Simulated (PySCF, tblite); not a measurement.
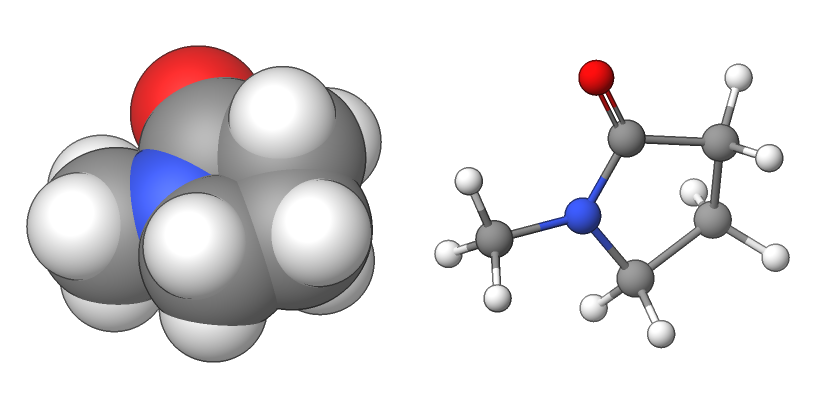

Two views of one molecule. Colours: carbon grey, nitrogen blue, oxygen red, hydrogen white.

The geometry was computed by an optimisation with GFN2-xTB. A GFN2-xTB frequency run at this geometry shows a minimum.

What does the picture show?

The molecule is C5H9NO. SMILES: `CN1CCCC1=O`. Independent rings (smallest set): 1 of 5 members. Among its groups: amide. The point group is C1. Coordination: 4 C tetrahedral; 1 N trigonal planar; 1 C trigonal planar.

The parts below concern this one geometry. Atoms keep their numbers from picture to picture.

## Charges

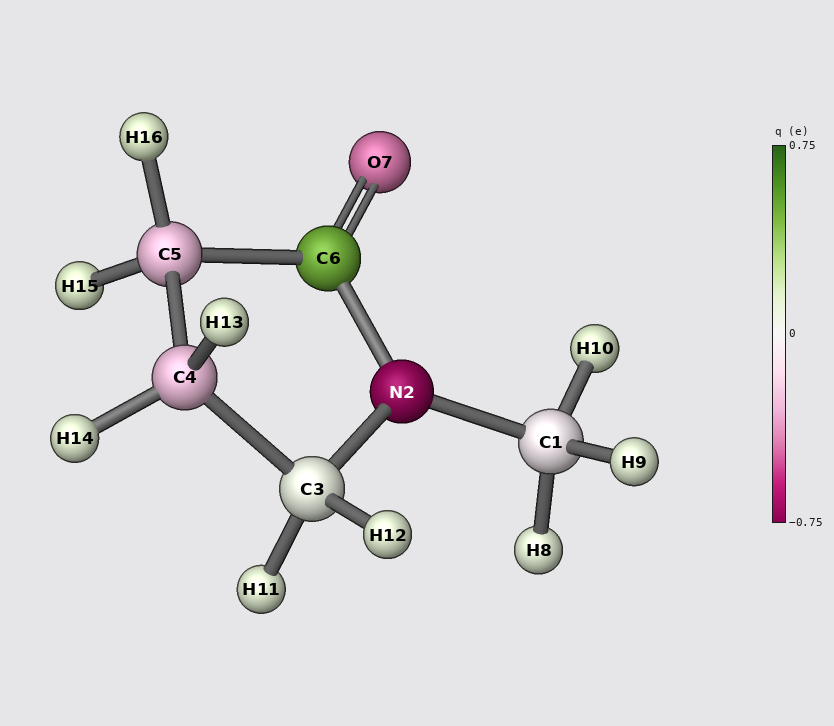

Atoms are coloured by their Mulliken charges. A GFN2-xTB frequency run at this geometry shows a minimum. Properties computed with PBE0/pcSseg-1, gas phase (PySCF 2.14.0).

**Which atom carries the highest charge (most positive or least negative)?**

C6 (0.48 e).

**And the lowest?**

N2 (−0.71 e).

List the Mulliken charges.

```
atom  value (e)
  C1      −0.05
  N2      −0.71
  C3       0.06
  C4      −0.25
  C5      −0.25
  C6       0.48
  O7      −0.44
  H8       0.11
  H9       0.11
 H10       0.14
 H11       0.12
 H12       0.12
 H13       0.13
 H14       0.13
 H15       0.15
 H16       0.15
```

## Quadrupole coupling

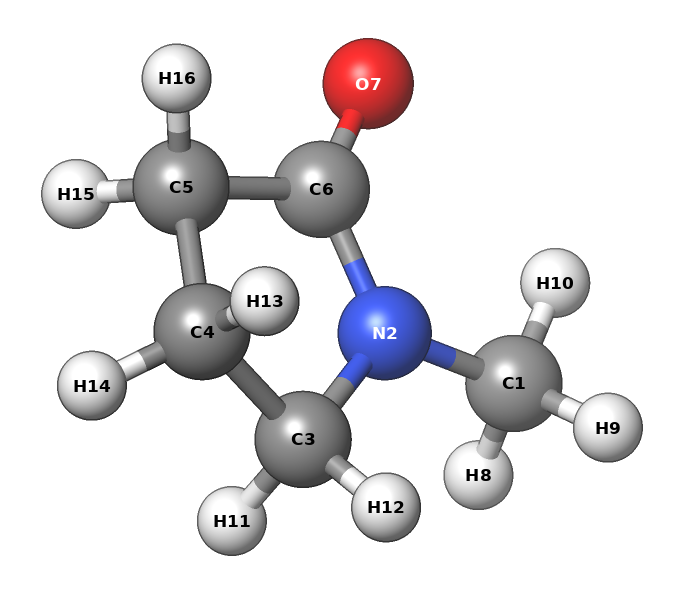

A GFN2-xTB frequency run at this geometry shows a minimum. Electric field gradients from the ground-state density, PBE0/pcSseg-1 (PySCF 2.14.0), non-relativistic apart from any core potentials.

Give the largest field-gradient component, the quadrupole coupling constant and the asymmetry for 14N at N2 (Q = 20.44 mb), 17O at O7 (Q = −25.6 mb), 2H at H8 (Q = 2.86 mb), 2H at H9 (Q = 2.86 mb), 2H at H10 (Q = 2.86 mb), 2H at H11 (Q = 2.86 mb).

```csv
atom,V_zz (a.u.),e²qQ/h (MHz),η
N2,−0.979,−4.70,0.14
O7,−1.521,9.15,0.09
H8,0.299,0.201,0.06
H9,0.301,0.202,0.06
H10,0.299,0.201,0.04
H11,0.287,0.193,0.04
```

## Ring current

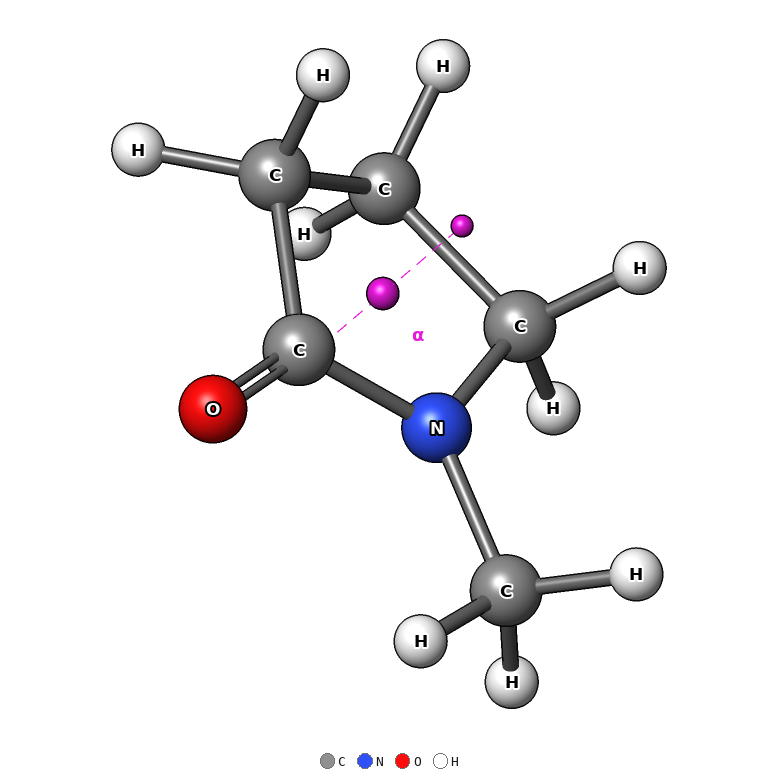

The small points mark where nucleus-independent chemical shifts (NICS) were computed: at the centre of each lettered ring and 1 Å above and below it. A GFN2-xTB frequency run at this geometry shows a minimum. Level of theory: GIAO PBE0/pcSseg-1 NMR shielding, non-relativistic, gas phase (PySCF 2.14.0).

Give NICS(0), NICS(1) and the out-of-plane component NICS(1)zz for each ring (means of the two sides).

| ring | members | NICS(0) | NICS(1) | NICS(1)zz |
| --- | --- | --- | --- | --- |
| α | C4N | −5.2 | −3.1 | −2.9 |

Values in ppm.

**What do the values say about the ring currents?**

Ring α: weak, as in a non-aromatic ring. NICS is one index among several.

Mulliken values depend strongly on the basis set and can even reverse the polarity of a bond.

Of two of the runs behind this (PBE0/pcSseg-1 NMR shielding; inputs of 16 atoms), the shorter needed 21 s of wall time and the longer 22 s, on one thread (processor not recorded).
